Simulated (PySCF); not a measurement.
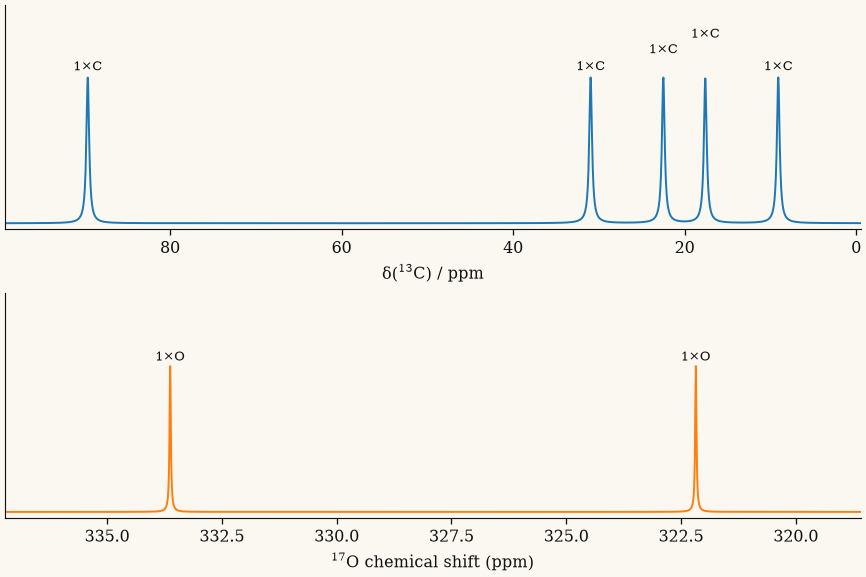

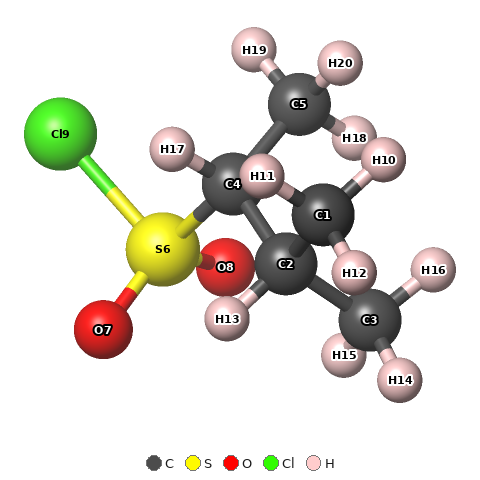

Spectrum and numbered structure of C₅H₁₁ClO₂S, SMILES CC(C)[C@@H](C)S(=O)(=O)Cl. GIAO shifts, PBE0/pcSseg-1 (IEF-PCM cyclohexane), PySCF, at a PBE0-D3(BJ)/def2-SVP geometry (no frequency check), against TMS for ¹³C and H₂O for ¹⁷O computed at the same level (¹⁷O: a single water molecule, while the usual scale starts at liquid water and gives values some tens of ppm lower). fully decoupled, line heights follow the number of nuclei, widths are arbitrary (no quadrupolar broadening); values of one conformer, averaged over methyl-type rotors and exact or near symmetry; other conformers aren't averaged in.

**Which ¹³C nuclei are the least shielded, and which the most?**

Least shielded: C4 at 89.6 ppm. Most shielded: C5 at 9.1 ppm.

**Assign the ¹⁷O signals to the numbered atoms.**

```csv
δ (ppm),nuclei,atoms
333.6,1,O8
322.2,1,O7
```

Run time: the PBE0/pcSseg-1 NMR shielding run behind this (20 atoms in its input) took 43 s of wall time on one thread of Arm Neoverse V2, with a peak memory of 1.3 GiB. The host was shared with other jobs, which can slow a run.
